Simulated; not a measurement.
# AlPd: one candidate of a structure search, part 2 of 2

Where does this trial cell of AlPd go when cell and atoms are let free?

DFT PBE, scalar-relativistic, plane waves, PAW. The steps go on from the part before.

**4. Relaxation on the finer mesh**

Input file input.yaml:

```yaml
crystal:
  lattice:
    - [0.0, 2.58642814, 2.58642814]
    - [2.58642814, 0.0, 2.58642814]
    - [2.58642814, 2.58642814, 0.0]
  atoms:
    - { symbol: Al, position: [0.0, 0.0, 0.0] }
    - { symbol: Pd, position: [0.5, 0.5, 0.5] }
basis:
  ecutwfc: 420
kpoints:
  mp_grid: { grid: [18, 18, 18] }
hamiltonian:
  xc: pbe
scf:
  occupations: { method: gaussian, width: 0.1 }
output:
  forces: true
  stress: true
  eigenvalues: true
  write_density: true
  write_potential: true
  elf: true
  volumetric_format: npy
relax:
  adjacent_minimum: "off"
  f_tol: 0.01
  max_steps: 80
  cell: { stress_tol: 0.05 }
```

On the command line:

```bash
dft run input.yaml --threads 1 --pin off --max-ram 2560MiB --backend cpu --events-out ev --progress --plain --runs-dir out
```

What it wrote:

```text
Warning: RAYON_NUM_THREADS=1 ignored (pool sized by the plan → 1); use --threads N
Engine: dft, x86_64-unknown-linux-gnu
Pseudopotentials: kind: paw
Pseudopotential: Al, paw, valence charge 3, recommended cutoff 420 eV (normal), Al.paw
Pseudopotential: Pd, paw, valence charge 18, recommended cutoff 420 eV (normal), Pd.paw
Functional definition: PBE
  parameter kappa = 0.804
  parameter beta = 0.06672455060314922
  exchange = pbe_x(kappa = kappa, mu = beta*pi^2/3)
  correlation = pbe_c(beta = beta)
Crystal: 2 atoms, lattice volume = 34.604 Å³
Basis set: ecut = 420 eV, 645 PW (Γ), exchange–correlation on 50×50×50 points (8 copies of the dense FFT grid, shifted against one another)
Bands: 15, of which v1, the nominal top of the filled ones, is band 11 counted from 1 (10 counted from 0)
Symmetry: 48 space group operations
Space group: Fm-3m (ITA 225), of the structure as read, at distance tolerance 3.3e-5 Å
k-points: 195 of 5832
Non-local potential: Al, projectors of the file, l = 0: 2, l = 1: 2, l = 2: 1
Non-local potential: Pd, projectors of the file, l = 0: 2, l = 1: 2, l = 2: 2, l = 3: 1
PAW form: soft (Blöchl's): semilocal exchange-correlation on the pseudo side does not see the compensation charge
PAW one-centre angular grid: Al, 110 points (default); XC on 64 Gauss nodes
PAW one-centre angular grid: Pd, 590 points (default); XC on 64 Gauss nodes
Initial density: superposition of atomic densities (neutral atoms: chi_scale 0, normalization atom), corrected by the library's trained network
Initial wavefunctions: pseudopotential atomic-orbital guess
Functional: x = pbe(κ = 0.804, μ = 0.2195149727645171), c = pbe(β = 0.06672455060314922)
SCF iter   1: F=—  HF=-7511.190195 eV  |F-HF|=—  |Δ(HF+E_count)|=         —  Δρ=1.25e-3  dr2=2.94e-4  ethr=1.77e-3  ⟨swp⟩=5.0  Hψ=15014  notcnv=0
preconditioner: auto → Kerker (q_TF=auto, 2.510 Å⁻¹)  [metal: Δε(μ)=0.008 eV  Ē_g=9.025 eV  σ=0.100 eV  W_gap=0.05  n_scr=14 (ndim 8)  ℏωp=22.8 eV  f_vac=0.000  D(μ)=0.64/eV (n_scr^D=0)]
SCF iter   2: F=—  HF=-7511.190754 eV  |F-HF|=—  |Δ(HF+E_count)|=   5.59e-4  Δρ=5.87e-4  dr2=6.74e-5  ethr=1.40e-6  ⟨swp⟩=2.0  Hψ=6387  notcnv=0
SCF iter   3: F=—  HF=-7511.190810 eV  |F-HF|=—  |Δ(HF+E_count)|=   5.59e-5  Δρ=3.09e-4  dr2=1.89e-5  ethr=3.21e-7  ⟨swp⟩=1.0  Hψ=2846  notcnv=0
SCF iter   4: F=—  HF=-7511.190819 eV  |F-HF|=—  |Δ(HF+E_count)|=   9.21e-6  Δρ=1.15e-4  dr2=3.23e-6  ethr=9.02e-8  ⟨swp⟩=1.5  Hψ=3210  notcnv=0
SCF iter   5: F=—  HF=-7511.190820 eV  |F-HF|=—  |Δ(HF+E_count)|=   8.20e-7  Δρ=2.04e-5  dr2=1.34e-7  ethr=1.54e-8  ⟨swp⟩=2.2  Hψ=3773  notcnv=0
SCF iter   6: F=-7511.190820 eV  HF=-7511.190820 eV  |F-HF|=4.78e-10  |Δ(HF+E_count)|=   2.72e-9  Δρ=2.31e-6  dr2=1.97e-9  ethr=4.76e-10  ⟨swp⟩=8.1  Hψ=15445  notcnv=0
SCF 1 converged in 6 iterations: F = -7511.190820 eV  dr2 = 1.97e-9
relax step   1: F+E_penalty+E_count = -7511.19081990 eV  Δ(F+E_penalty+E_count) = +0.000e0 eV  max|allowed force component| = 1.387e-28 eV/Å  Δτ_max = 0.0000 Å  P = -2.617 GPa  Ω = 34.604 Å³  (6 SCF iters, dr2 threshold 1.00e-7 eV, accepted)
Crystal: 2 atoms, lattice volume = 33.681 Å³
Initial density: handed on by an earlier stage of this run
Initial wavefunctions: those handed on with the density
iter 1 solved again at ethr=4.07e-5 eV; its pass at ethr=3.10e-3 eV (dr2=8.55e-3 eV) is discarded
SCF iter   1: F=—  HF=-7511.200106 eV  |F-HF|=—  |Δ(HF+E_count)|=         —  Δρ=3.84e-3  dr2=7.74e-3  ethr=4.07e-5  ⟨swp⟩=1.0  Hψ=18142  notcnv=0
preconditioner: auto → Kerker (q_TF=auto, 2.522 Å⁻¹)  [metal: Δε(μ)=0.008 eV  Ē_g=9.191 eV  σ=0.100 eV  W_gap=0.05  n_scr=14 (ndim 8)  ℏωp=23.1 eV  f_vac=0.000  D(μ)=0.59/eV (n_scr^D=0)]
SCF iter   2: F=—  HF=-7511.198405 eV  |F-HF|=—  |Δ(HF+E_count)|=   1.70e-3  Δρ=1.54e-3  dr2=4.14e-4  ethr=3.69e-5  ⟨swp⟩=2.5  Hψ=3970  notcnv=0
SCF iter   3: F=—  HF=-7511.198321 eV  |F-HF|=—  |Δ(HF+E_count)|=   8.35e-5  Δρ=7.39e-4  dr2=1.39e-4  ethr=1.97e-6  ⟨swp⟩=2.0  Hψ=4713  notcnv=0
SCF iter   4: F=—  HF=-7511.198308 eV  |F-HF|=—  |Δ(HF+E_count)|=   1.35e-5  Δρ=9.16e-5  dr2=1.65e-6  ethr=6.60e-7  ⟨swp⟩=2.0  Hψ=4970  notcnv=0
SCF iter   5: F=-7511.198308 eV  HF=-7511.198308 eV  |F-HF|=3.48e-8  |Δ(HF+E_count)|=   3.69e-7  Δρ=1.89e-5  dr2=8.85e-8  ethr=9.52e-10  ⟨swp⟩=8.1  Hψ=19426  notcnv=0
SCF 2 converged in 5 iterations: F = -7511.198308 eV  dr2 = 8.85e-8
relax step   2: F+E_penalty+E_count = -7511.19830819 eV  Δ(F+E_penalty+E_count) = -7.488e-3 eV  max|allowed force component| = 2.521e-29 eV/Å  Δτ_max = 0.0000 Å  P = +0.195 GPa  Ω = 33.681 Å³  energy of the carried Pulay correction = +2.946e-4 eV  (5 SCF iters, dr2 threshold 2.00e-7 eV, accepted)
Crystal: 2 atoms, lattice volume = 33.743 Å³
iter 1 solved again at ethr=1.36e-7 eV; its pass at ethr=3.10e-3 eV (dr2=2.85e-5 eV) is discarded
SCF iter   1: F=—  HF=-7511.198309 eV  |F-HF|=—  |Δ(HF+E_count)|=         —  Δρ=2.61e-4  dr2=3.48e-5  ethr=1.36e-7  ⟨swp⟩=2.7  Hψ=17782  notcnv=0
preconditioner: auto → Kerker (q_TF=auto, 2.521 Å⁻¹)  [metal: Δε(μ)=0.053 eV  Ē_g=9.213 eV  σ=0.100 eV  W_gap=0.27  n_scr=14 (ndim 8)  ℏωp=23.0 eV  f_vac=0.000  D(μ)=0.60/eV (n_scr^D=0)]
SCF iter   2: F=—  HF=-7511.198325 eV  |F-HF|=—  |Δ(HF+E_count)|=   1.58e-5  Δρ=1.07e-4  dr2=1.86e-6  ethr=1.36e-7  ⟨swp⟩=2.3  Hψ=3957  notcnv=0
SCF iter   3: F=—  HF=-7511.198324 eV  |F-HF|=—  |Δ(HF+E_count)|=   3.52e-7  Δρ=5.06e-5  dr2=5.96e-7  ethr=8.86e-9  ⟨swp⟩=2.0  Hψ=4760  notcnv=0
SCF iter   4: F=-7511.198324 eV  HF=-7511.198324 eV  |F-HF|=7.09e-11  |Δ(HF+E_count)|=   1.30e-7  Δρ=5.58e-6  dr2=5.56e-9  ethr=4.52e-10  ⟨swp⟩=5.1  Hψ=16124  notcnv=0
SCF 3 converged in 4 iterations: F = -7511.198324 eV  dr2 = 5.56e-9
relax step   3: F+E_penalty+E_count = -7511.19832413 eV  Δ(F+E_penalty+E_count) = -1.594e-5 eV  max|allowed force component| = 7.718e-29 eV/Å  Δτ_max = 0.0000 Å  P = -0.009 GPa  Ω = 33.743 Å³  energy of the carried Pulay correction = +2.744e-4 eV  (4 SCF iters, dr2 threshold 9.50e-8 eV, accepted)
Initial wavefunctions: pseudopotential atomic-orbital guess (no wavefunctions were taken with the density)
iter 1 solved again at ethr=4.91e-9 eV; its pass at ethr=3.10e-3 eV (dr2=1.03e-6 eV) is discarded
SCF iter   1: F=—  HF=-7511.198020 eV  |F-HF|=—  |Δ(HF+E_count)|=         —  Δρ=4.59e-5  dr2=1.21e-7  ethr=4.91e-9  ⟨swp⟩=3.5  Hψ=23584  notcnv=0
preconditioner: auto → Kerker (q_TF=auto, 2.521 Å⁻¹)  [metal: Δε(μ)=0.052 eV  Ē_g=9.211 eV  σ=0.100 eV  W_gap=0.27  n_scr=14 (ndim 8)  ℏωp=23.0 eV  f_vac=0.000  D(μ)=0.60/eV (n_scr^D=0)]
SCF iter   2: F=—  HF=-7511.198043 eV  |F-HF|=—  |Δ(HF+E_count)|=   2.36e-5  Δρ=2.45e-5  dr2=4.50e-8  ethr=5.78e-10  ⟨swp⟩=2.0  Hψ=4753  notcnv=0
SCF iter   3: F=—  HF=-7511.198043 eV  |F-HF|=—  |Δ(HF+E_count)|=   3.41e-8  Δρ=6.66e-6  dr2=7.90e-9  ethr=2.14e-10  ⟨swp⟩=2.6  Hψ=4145  notcnv=0
SCF iter   4: F=—  HF=-7511.198043 eV  |F-HF|=—  |Δ(HF+E_count)|=  6.78e-10  Δρ=1.12e-6  dr2=2.75e-10  ethr=3.76e-11  ⟨swp⟩=2.9  Hψ=5002  notcnv=0
SCF iter   5: F=-7511.198043 eV  HF=-7511.198043 eV  |F-HF|=0.00e0  |Δ(HF+E_count)|=  5.64e-11  Δρ=1.60e-7  dr2=5.77e-12  ethr=1.00e-12  ⟨swp⟩=3.7  Hψ=12271  notcnv=0
SCF 4 converged in 5 iterations: F = -7511.198043 eV  dr2 = 5.77e-12
relax step   4: F+E_penalty+E_count = -7511.19804319 eV  Δ(F+E_penalty+E_count) = +2.809e-4 eV  max|allowed force component| = 6.942e-29 eV/Å  Δτ_max = 0.0000 Å  P = -0.005 GPa  Ω = 33.743 Å³  stress off target by 5.12e-3 GPa  SCF on the basis re-selected at this cell (its energy is not comparable with the rows above)  (5 SCF iters)
basis re-selected at this cell: Δ(F+E_penalty+E_count) = +2.809e-4 eV, ΔP = +0.004 GPa vs the last step (what re-selecting the basis moved, of the pressure what is left beyond the Pulay correction that the steps carried, after the strain that the cell walked since its last selection, with what the two solves' SCF thresholds leave and, on support functions, any second-order correction that the steps lacked; it is no measure of the basis error at this ecutwfc). This SCF's stress stands 5.12e-3 GPa from its target on what of the cell is left free (relax.cell.stress_tol is 5.00e-2 GPa) and its largest allowed force component is 6.94e-29 eV/Å (relax.f_tol is 1.00e-2 eV/Å): within both
SCF converged after 5 iterations
Free energy (F): -7511.198043 eV
Harris-Foulkes:  -7511.198043 eV  (|F-HF|=0.00e0)
Internal energy: -7511.195061 eV  (E = F + TS)
E sigma→0 (E₀):  -7511.196552 eV
Entropy (-TS):   -0.002982 eV (-1.491 meV/atom)
Fermi energy:    12.563846 eV
--- Per-component energies (eV) ---
  E_band       = -259.474702
  E_kinetic    = 538.781767
  E_local      = -2633.784755  (includes V_loc(G=0)·N_el)
  E_nonlocal   = 226.707283
  E_hartree    = 1092.358495
  E_xc         = -208.881127
  E_vxc        = -241.163919  (∫ρ·V_xc dr)
  E_paw        = -4218.245429  (= ΣΔE_a)
  E_vpaw       = -334.732325  (= ΣTr[D̂ρ^β])
  E_aug_tail   = 0.000226  (compensation charges beyond the density's cutoff)
  E_ewald      = -2308.131520
  E_smearing   = -0.002982  (= −TS)
  E_closure    = 0.000000  (closes the sum)
  Σ components = -7511.198043   (vs F -7511.198043, Δ=0.00e0)
--- Forces (eV/Å), atoms counted from 1 ---
  atom   1  Al    -0.00000000     0.00000000     0.00000000
  atom   2  Pd     0.00000000    -0.00000000     0.00000000
  max |Σ_I F_I| component: 1.33e-28 eV/Å
--- Stress (GPa, compression-positive) ---
       -0.005117      -0.000000       0.000000
        0.000000      -0.005117       0.000000
        0.000000       0.000000      -0.005117
  P = ⅓ Tr σ = -0.0051 GPa (-0.051 kbar)
--- Band table (eV; the first three rows and the last of 195) ---
  k-point 0: bands = ["-72.3680", "-38.1137", "-38.1137", "-38.1137", "3.3426", "8.9068", "8.9068", "8.9068", "8.9443", "8.9443", "18.0291", "18.0291", "18.0291", "22.4744", "23.4957"]
  k-point 1: bands = ["-72.3680", "-38.1142", "-38.1138", "-38.1138", "3.3992", "8.8877", "8.9086", "8.9086", "8.9447", "8.9447", "17.7520", "18.0677", "18.0677", "22.1447", "23.4889"]
  k-point 2: bands = ["-72.3679", "-38.1156", "-38.1140", "-38.1140", "3.5680", "8.8321", "8.8549", "8.8549", "9.0069", "9.0069", "17.0211", "18.1769", "18.1769", "21.6535", "23.4190"]
  k-point 194: bands = ["-72.3670", "-38.1254", "-38.1239", "-38.1205", "6.6354", "8.3320", "8.5005", "8.6741", "10.0528", "11.9791", "12.0852", "12.5648", "13.2289", "22.2781", "22.4596"]
--- Relaxed structure (3 steps of the walk, 3 accepted, 1 SCFs on fresh bases) ---
  F+E_penalty+E_count = -7511.19804319 eV   max|allowed force component| = 6.942e-29 eV/Å   (the final SCF, on the basis selected at the relaxed cell)
  cell:  # Å, volume = 33.7432 Å³
    - [1.7069496310200225e-33, 2.564791044103069, 2.564791044103069]
    - [2.564791044103069, 1.324796728552853e-33, 2.564791044103069]
    - [2.564791044103069, 2.564791044103069, 1.7833802115134536e-34]
  atoms:
    - { symbol: Al, position: [7.942711580663217e-34, -5.460614211706047e-34, -1.4892584213747887e-34] }
    - { symbol: Pd, position: [0.49999999999999994, 0.49999999999999994, 0.49999999999999994] }
```

Wall time 11 s (1 thread of Intel Xeon 6975P-C (Granite Rapids), shared host); peak memory 0.43 GiB.

Relaxation path:

```csv
step,energy from step 1 (eV/cell),largest force component (eV/Å),pressure (GPa),volume (Å³)
1,0.0000,0.0000,-2.62,34.60
2,-0.0075,0.0000,0.19,33.68
3,-0.0075,0.0000,-0.01,33.74
4,-0.0072,0.0000,-0.01,33.74
```

Step 1 is the start. Step 4 repeats the geometry before it on a plane-wave basis chosen anew for that cell, so its energy need not be comparable with the rows above.

Lengths and angles in the start's conventional setting:

|  | before | after | change |
| --- | --- | --- | --- |
| a (Å) | 5.173 | 5.130 | -0.8 % |
| b (Å) | 5.173 | 5.130 | -0.8 % |
| c (Å) | 5.173 | 5.130 | -0.8 % |
| volume (Å³/atom) | 17.30 | 16.87 | -2.5 % |
| shortest distance (Å) | 2.586 | 2.565 | -0.8 % |
| space group (0.01 Å) | Fm-3m | Fm-3m | same |

Forces and stress were held to the start's 48 operations: a distortion of lower symmetry was not tested.

The maps below are laid out on this run's own conventional cell (a, b, c = 5.130, 5.130, 5.130 Å).

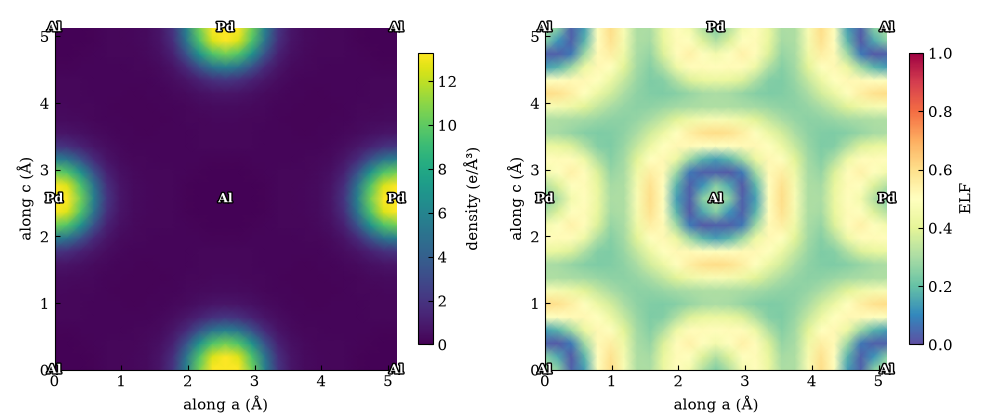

Density (left) and ELF (right) in a lattice plane of the grid's cell (edges 5.13 and 5.13 Å, at 0.000 of the third edge), which holds Al and Pd. Only atoms in the plane are labelled. Both are smooth fields of the valence electrons: close to the nuclei they are not physical.

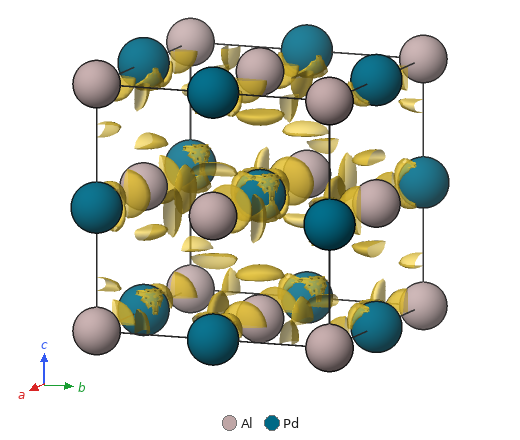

Surface of ELF = 0.54, drawn in one cell.

The highest ELF values outside the cores: 0.60 on the Al–Pd line, 1.0 Å from Al.

**5. Changing settings: mixing.algorithm broyden, mixing.beta 0.7, mixing.ndim 8**

Input file input.yaml:

```yaml
crystal:
  lattice:
    - [0.0, 2.5647910441, 2.5647910441]
    - [2.5647910441, 0.0, 2.5647910441]
    - [2.5647910441, 2.5647910441, 0.0]
  atoms:
    - { symbol: Al, position: [0.0, 0.0, 0.0] }
    - { symbol: Pd, position: [0.5, 0.5, 0.5] }
basis:
  ecutwfc: 420
kpoints:
  mp_grid: { grid: [18, 18, 18] }
hamiltonian:
  xc: pbe
scf:
  occupations: { method: gaussian, width: 0.1 }
  mixing: { algorithm: broyden, beta: 0.7, ndim: 8 }
output:
  forces: true
  eigenvalues: true
  stress: true
```

On the command line:

```bash
dft run input.yaml --threads 1 --pin off --max-ram 2560MiB --backend cpu --events-out ev --progress --plain --runs-dir out
```

What it wrote:

```text
Warning: RAYON_NUM_THREADS=1 ignored (pool sized by the plan → 1); use --threads N
[... 9 set-up lines as earlier in the session ...]
Crystal: 2 atoms, lattice volume = 33.743 Å³
Basis set: ecut = 420 eV, 645 PW (Γ), exchange–correlation on 50×50×50 points (8 copies of the dense FFT grid, shifted against one another)
Bands: 15, of which v1, the nominal top of the filled ones, is band 11 counted from 1 (10 counted from 0)
[... 1 set-up line as earlier in the session ...]
Space group: Fm-3m (ITA 225), of the structure as read, at distance tolerance 3.2e-5 Å
k-points: 195 of 5832
[... 8 set-up lines as earlier in the session ...]
SCF iter   1: F=—  HF=-7511.197511 eV  |F-HF|=—  |Δ(HF+E_count)|=         —  Δρ=1.36e-3  dr2=3.07e-4  ethr=1.77e-3  ⟨swp⟩=5.0  Hψ=15105  notcnv=0
preconditioner: auto → Kerker (q_TF=auto, 2.521 Å⁻¹)  [metal: Δε(μ)=0.002 eV  Ē_g=9.211 eV  σ=0.100 eV  W_gap=0.01  n_scr=14 (ndim 8)  ℏωp=23.0 eV  f_vac=0.000  D(μ)=0.59/eV (n_scr^D=0)]
SCF iter   2: F=—  HF=-7511.198052 eV  |F-HF|=—  |Δ(HF+E_count)|=   5.41e-4  Δρ=7.40e-4  dr2=1.83e-4  ethr=1.46e-6  ⟨swp⟩=2.1  Hψ=6444  notcnv=0  κ⁻¹=1.0e0(r=1)
SCF iter   3: F=—  HF=-7511.198037 eV  |F-HF|=—  |Δ(HF+E_count)|=   1.58e-5  Δρ=3.20e-4  dr2=2.14e-5  ethr=8.70e-7  ⟨swp⟩=2.3  Hψ=3909  notcnv=0  κ⁻¹=1.4e-2(r=2)
SCF iter   4: F=—  HF=-7511.198043 eV  |F-HF|=—  |Δ(HF+E_count)|=   6.15e-6  Δρ=8.27e-5  dr2=1.03e-6  ethr=1.02e-7  ⟨swp⟩=2.1  Hψ=3834  notcnv=0  κ⁻¹=1.7e-4(r=3)
SCF iter   5: F=-7511.198043 eV  HF=-7511.198043 eV  |F-HF|=8.60e-9  |Δ(HF+E_count)|=   4.59e-7  Δρ=1.92e-5  dr2=6.91e-8  ethr=4.76e-10  ⟨swp⟩=3.2  Hψ=10890  notcnv=0
SCF 1 converged in 5 iterations: F = -7511.198043 eV  dr2 = 6.91e-8
SCF converged after 5 iterations
Stability not checked: this state was not tested for a lower state beside it, because the mixer in use, unlike msr1, does not test its closes by its own steps (another_mixer; see scf.mixing.algorithm and scf.lower_state_search)
Free energy (F): -7511.198043 eV
Harris-Foulkes:  -7511.198043 eV  (|F-HF|=8.60e-9)
Internal energy: -7511.195061 eV  (E = F + TS)
E sigma→0 (E₀):  -7511.196552 eV
Entropy (-TS):   -0.002982 eV (-1.491 meV/atom)
Fermi energy:    12.563906 eV
--- Per-component energies (eV) ---
  E_band       = -259.472633
  E_kinetic    = 538.781013
  E_local      = -2633.776753  (includes V_loc(G=0)·N_el)
  E_nonlocal   = 226.704988
  E_hartree    = 1092.352469
  E_xc         = -208.881262
  E_vxc        = -241.164116  (∫ρ·V_xc dr)
  E_paw        = -4218.244222  (= ΣΔE_a)
  E_vpaw       = -334.732033  (= ΣTr[D̂ρ^β])
  E_aug_tail   = 0.000226  (compensation charges beyond the density's cutoff)
  E_ewald      = -2308.131520
  E_smearing   = -0.002982  (= −TS)
  E_closure    = -0.000000  (closes the sum)
  Σ components = -7511.198043   (vs F -7511.198043, Δ=0.00e0)
--- Forces (eV/Å), atoms counted from 1 ---
  atom   1  Al    -0.00000000    -0.00000000    -0.00000000
  atom   2  Pd     0.00000000    -0.00000000     0.00000000
  max |Σ_I F_I| component: 1.84e-28 eV/Å
--- Stress (GPa, compression-positive) ---
       -0.004573       0.000000      -0.000000
       -0.000000      -0.004573      -0.000000
       -0.000000      -0.000000      -0.004573
  P = ⅓ Tr σ = -0.0046 GPa (-0.046 kbar)
--- Band table (eV; the first three rows and the last of 195) ---
  k-point 0: bands = ["-72.3679", "-38.1135", "-38.1135", "-38.1135", "3.3427", "8.9069", "8.9069", "8.9069", "8.9444", "8.9444", "18.0291", "18.0291", "18.0291", "22.4743", "23.4957"]
  k-point 1: bands = ["-72.3678", "-38.1140", "-38.1136", "-38.1136", "3.3993", "8.8878", "8.9087", "8.9087", "8.9448", "8.9448", "17.7521", "18.0677", "18.0677", "22.1446", "23.4889"]
  k-point 2: bands = ["-72.3678", "-38.1155", "-38.1139", "-38.1139", "3.5681", "8.8321", "8.8550", "8.8550", "9.0070", "9.0070", "17.0212", "18.1770", "18.1770", "21.6534", "23.4190"]
  k-point 194: bands = ["-72.3668", "-38.1253", "-38.1238", "-38.1204", "6.6355", "8.3321", "8.5006", "8.6742", "10.0529", "11.9792", "12.0852", "12.5648", "13.2290", "22.2781", "22.4597"]
```

It took 2.2 s on 1 thread of Intel Xeon 6975P-C (Granite Rapids), shared host; peak memory 0.4 GiB.

```csv
run,ending,energy change,pressure (GPa),gap (eV),force (eV/Å),cycles,time
step 4,converged,0,0.0,0.00,0.00,-,11 s
variant,converged,0.0 meV/atom,0.0,0.00,0.00,5,2.2 s
```

Same state: the changed mixing leaves the energy within 0.5 meV/atom.

**6. Results**

What follows sums up all 2 parts. Changes of volume or cell count from the first structure of part 1.

| quantity | value |
| --- | --- |
| symmetry at the end (tolerance 0.05 Å) | space group Fm-3m (No. 225) |
| conventional cell | a = 5.130 Å, b = 5.130 Å, c = 5.130 Å, α = 90.00°, β = 90.00°, γ = 90.00° |
| volume | 16.87 Å³/atom |
| energy over the elements | -0.42 eV/atom |
| gap on the mesh | none (metal) |

What this shows: The space group Fm-3m (No. 225) is kept, and the volume per atom shrinks by 2.5 % from the first guess. It lies below the elements, which doesn't yet make it stable: competing phases were not computed in this session. No finished test with a distortion of lower symmetry is shown, so the end may be a saddle point. Other magnetic orders were not searched.
